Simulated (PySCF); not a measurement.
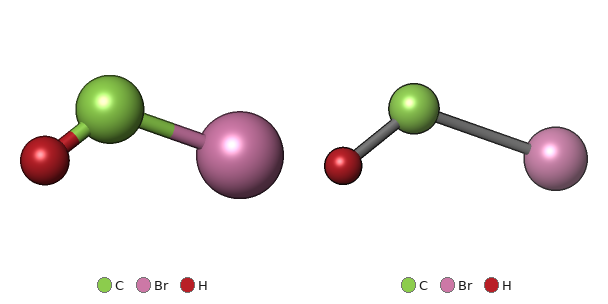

The same structure drawn twice, from different directions.

The species is neutral and a spin triplet. The geometry was computed by an optimisation with GFN2-xTB. No frequency run is at hand to confirm it as a minimum.

Identify the structure.

It has 3 atoms: 1 carbon, 1 hydrogen and 1 bromine (CHBr). As SMILES it reads `[CH]Br`. Among its groups: C–Br bond. It is an open-shell species. Coordination: 1 C bent.

The parts below concern this one geometry. Atoms keep their numbers from picture to picture.

Spin distribution

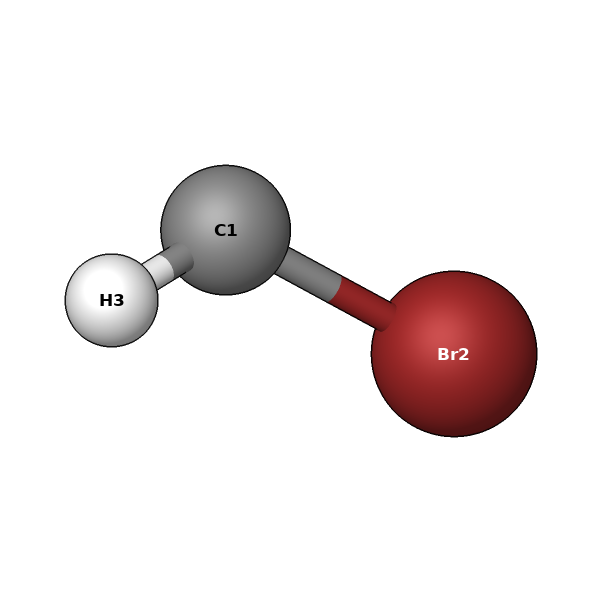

No frequency run is at hand to confirm it as a minimum. Properties computed with UKS B3LYP, def2-TZVP-core on Br, pcH-1 on C H, non-relativistic (PySCF 2.14.0).

Give the isotropic hyperfine couplings (Fermi-contact term alone) of C1, H3.

| atom | isotope | a_iso (MHz) |
| --- | --- | --- |
| C1 | 13C | 322.8 |
| H3 | 1H | 35.9 |

Quadrupole coupling

No frequency run is at hand to confirm it as a minimum. Electric field gradients from the ground-state density, UKS B3LYP, def2-TZVP-core on Br, pcH-1 on C H, non-relativistic (PySCF 2.14.0), non-relativistic apart from any core potentials.

Give the largest field-gradient component, the quadrupole coupling constant and the asymmetry for 79Br at Br2 (Q = 313 mb), 2H at H3 (Q = 2.86 mb).

| atom | V_zz (a.u.) | e²qQ/h (MHz) | η |
| --- | --- | --- | --- |
| Br2 | 6.173 | 454.0 | 0.05 |
| H3 | 0.347 | 0.233 | 0.09 |

Electronic properties

No frequency run is at hand to confirm it as a minimum. Method: UKS B3LYP, def2-TZVP-core on Br, pcH-1 on C H, non-relativistic (PySCF 2.14.0).

What does the calculation give?

- ⟨S²⟩ of the determinant: 2.007
- isotropic g value: 2.01075

The spin state was imposed, and no run here compares it with a lower spin, which may lie lower. The geometry is semi-empirical. Around Br such bond lengths and angles can be off by a tenth of an ångström or more and by several degrees, and values that hang on the shape move with them.

The PySCF run behind this (3 atoms in its input) took 71 s of wall time on one thread (processor not recorded).
